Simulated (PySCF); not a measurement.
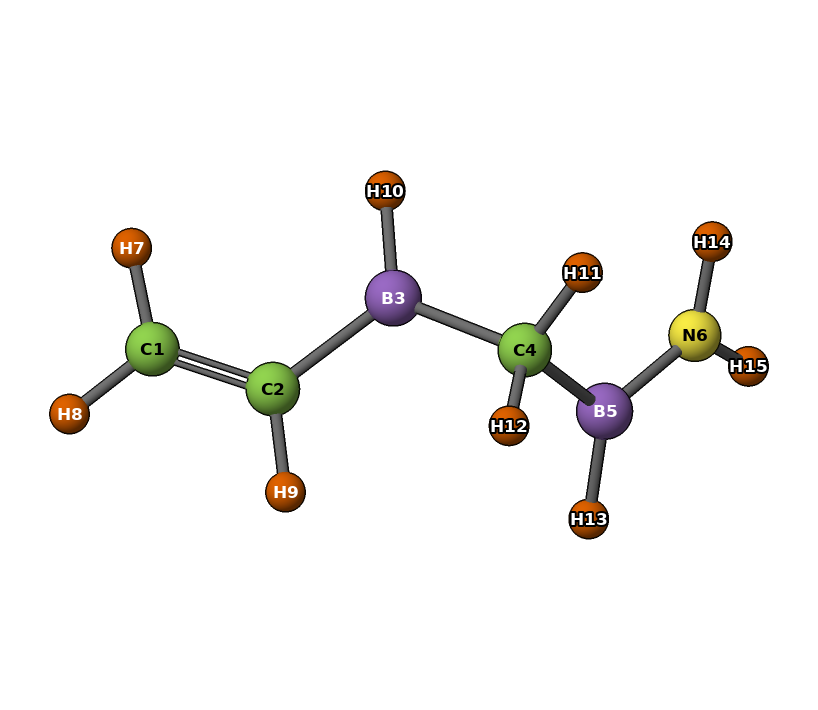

The questions are on Mulliken charges. Computed geometry: GFN2-xTB optimisation. No frequency run is at hand to confirm it as a minimum. Level of theory: PBE0/pcSseg-1, gas phase (PySCF 2.14.0).

**Which atom carries the highest charge (most positive or least negative)?**

B3 (0.33 e).

**And the lowest?**

C4 (−0.62 e).

List the Mulliken charges.

```csv
atom,value (e)
C1,−0.13
C2,−0.40
B3,0.33
C4,−0.62
B5,0.25
N6,−0.43
H7,0.12
H8,0.12
H9,0.11
H10,0.00
H11,0.12
H12,0.13
H13,0.01
H14,0.19
H15,0.19
```

Mulliken values depend strongly on the basis set and can even reverse the polarity of a bond. The geometry is semi-empirical. Around B such bond lengths and angles can be off by a tenth of an ångström or more and by several degrees, and values that hang on the shape move with them.

The PBE0/pcSseg-1 NMR shielding run behind this (15 atoms in its input) took 44 s (wall time) on one thread of Intel Xeon at 2.5 GHz, with a peak memory of 0.7 GiB. The host was shared with other jobs.
